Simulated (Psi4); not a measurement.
**BH3O2 (SMILES OBO) at B3LYP/pcseg-4 (density fitting, sweep point 5)**

What is the vertical singlet–triplet gap of BH3O2 at B3LYP/pcseg-4 (density fitting, sweep point 5)? 

The calculation is run with Psi4 1.11.

## 1. The molecule

The species is BH3O2 (6 atoms), meant as a singlet with charge 0. SMILES: `OBO`. Geometry: relaxed at PBE0-D4/def2-TZVP. This is one conformer, not always the lowest.

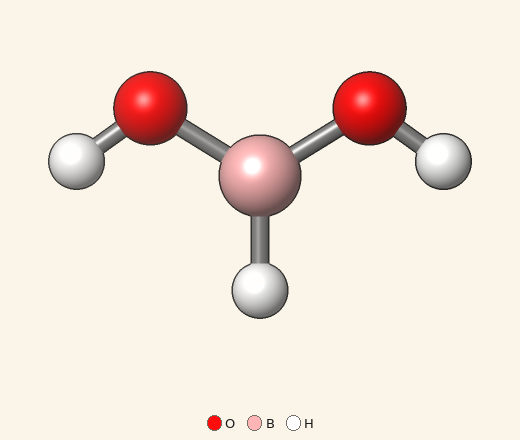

The structure, seen from a chosen angle (oxygen red, boron pink, hydrogen white).

## 2. The energy at B3LYP/pcseg-4 (density fitting, sweep point 5)

Contents of input.dat:

```
memory 1600 MB

molecule {
  0 1
  O     -1.176200    -0.524500    -0.251800
  B      0.049500     0.028100    -0.072900
  O      0.580600    -0.053800     1.172500
  H     -1.494700    -0.433500    -1.150600
  H      0.637800     0.565600    -0.976100
  H      1.445200     0.354100     1.232800
  units angstrom
  symmetry c1
}

set {
  puream               true
  scf_type             df
  dft_radial_points    99
  dft_spherical_points 590
}

energy("b3lyp/pcseg-4")
print_variables()
```

Started as:

```console
psi4 -i input.dat -o output.dat -n 1
```

output.dat:

```text
[...]
  Running in c1 symmetry.
[...]
  Nuclear repulsion =   66.705244531398947
[...]
  Multiplicity = 1
[...]
  Nalpha       = 12
  Nbeta        = 12
[...]
    Number of basis functions: 486
[...]
   @DF-RKS iter   1:  -176.96323795170125   -3.84856e-01   2.03183e-03 ADIIS/DIIS
[...]
   @DF-RKS iter   7:  -177.30556063749890   -4.74233e-07   1.91666e-07 DIIS
[...]
    Orbital Energies [Eh]
    ---------------------
    Doubly Occupied:
       1A    -19.144670     2A    -19.144646     3A     -6.787252
       4A     -1.047346     5A     -1.020964     6A     -0.598659
       7A     -0.504052     8A     -0.475055     9A     -0.403824
      10A     -0.399626    11A     -0.335931    12A     -0.330983
[...]
  @DF-RKS Final Energy:  -177.30556063749890
   => Energetics <=
    Nuclear Repulsion Energy =             66.7052445313989466
    One-Electron Energy =                -374.5911332036793624
    Two-Electron Energy =                 148.7352740352235401
    DFT Exchange-Correlation Energy =     -18.1549460004420204
    Empirical Dispersion Energy =           0.0000000000000000
    VV10 Nonlocal Energy =                  0.0000000000000000
    Total Energy =                       -177.3055606374988997
[...]
 Multipole Moments:
 ------------------------------------------------------------------------------------
     Multipole            Electronic (a.u.)      Nuclear  (a.u.)        Total (a.u.)
 ------------------------------------------------------------------------------------
 L = 1.  Multiply by 2.5417464519 to convert [e a0] to [Debye]
 Dipole X            :         -0.4145457            0.8419988            0.4274531
 Dipole Y            :         -0.3787859            0.7692828            0.3904969
 Dipole Z            :          0.6363355           -1.2927503           -0.6564148
 Magnitude           :                                                    0.8752625
[...]
```

Run time: 67 s. Hardware: 1 thread of AMD EPYC 9R14 (Zen 4), shared host; peak memory 1.4 GiB.

## 3. The triplet at the same level

Contents of bh3o2.dat:

```
memory 1.6 GB

molecule molecule1 {
  0 3
  O     -1.176200    -0.524500    -0.251800
  B      0.049500     0.028100    -0.072900
  O      0.580600    -0.053800     1.172500
  H     -1.494700    -0.433500    -1.150600
  H      0.637800     0.565600    -0.976100
  H      1.445200     0.354100     1.232800
  symmetry c1
}

set {
  basis                pcseg-4
  reference            uks
  puream               true
  scf_type             df
  dft_radial_points    99
  dft_spherical_points 590
  maxiter              150
}

result, w = energy("b3lyp", return_wfn=True)
```

Started as:

```console
psi4 -n 1 bh3o2.dat bh3o2.out
```

bh3o2.out:

```text
[...]
  Running in c1 symmetry.
[...]
  Nuclear repulsion =   66.705244531398947
[...]
  Multiplicity = 3
[...]
  Nalpha       = 13
  Nbeta        = 11
[...]
    Number of basis functions: 486
[...]
   @DF-UKS iter   1:  -176.68692862717629   -1.08547e-01   1.95087e-03 DIIS/ADIIS
[...]
   @DF-UKS iter  10:  -177.03391817899302   -5.37589e-07   3.53638e-07 DIIS
[...]
   @S^2 Observed:                2.005416963E+00
[...]
    Orbital Energies [Eh]
    ---------------------
    Alpha Occupied:
       1A    -19.187536     2A    -19.187531     3A     -6.787678
       4A     -1.085225     5A     -1.060294     6A     -0.629069
       7A     -0.547138     8A     -0.535612     9A     -0.458988
      10A     -0.433771    11A     -0.404769    12A     -0.374972
      13A     -0.077382
    Alpha Virtual:
      14A     -0.023404    15A     -0.010867    16A      0.015453
      17A      0.024222    18A      0.051667    19A      0.071924
      20A      0.078488    21A      0.088250    22A      0.110574
      23A      0.112633    24A      0.121900    25A      0.135971
[...]
  @DF-UKS Final Energy:  -177.03391817899302
   => Energetics <=
    Nuclear Repulsion Energy =             66.7052445313989466
    One-Electron Energy =                -373.7027861459320093
    Two-Electron Energy =                 148.0472189543222328
    DFT Exchange-Correlation Energy =     -18.0835955187821895
    Empirical Dispersion Energy =           0.0000000000000000
    VV10 Nonlocal Energy =                  0.0000000000000000
    Total Energy =                       -177.0339181789930194
[...]
 Multipole Moments:
 ------------------------------------------------------------------------------------
     Multipole            Electronic (a.u.)      Nuclear  (a.u.)        Total (a.u.)
 ------------------------------------------------------------------------------------
 L = 1.  Multiply by 2.5417464519 to convert [e a0] to [Debye]
 Dipole X            :         -0.6161991            0.8419988            0.2257997
 Dipole Y            :         -0.5626691            0.7692828            0.2066137
 Dipole Z            :          0.9459601           -1.2927503           -0.3467902
 Magnitude           :                                                    0.4625345
[...]
```

Run time: 2.6 min. Hardware: 1 thread of AMD EPYC 9R14 (Zen 4), shared host; peak memory 1.5 GiB.

## 4. What came out

At B3LYP/pcseg-4 (density fitting, sweep point 5):

| quantity | value |
| --- | --- |
| singlet: total energy | -177.30556 Eh |
| singlet: dipole moment | 2.22 D |
| singlet: HOMO energy | -9.01 eV |
| singlet: LUMO energy | -0.33 eV |
| singlet: HOMO–LUMO gap | 8.68 eV |
| triplet: total energy | -177.03392 Eh |
| triplet: dipole moment | 1.18 D |
| triplet: HOMO energy (highest over α and β) | -2.11 eV |
| triplet: ⟨S²⟩ | 2.005 |
| vertical energy of the triplet above the singlet | 7.392 eV |

What this shows: At this shape the triplet lies 7.39 eV (170 kcal/mol) above the singlet.
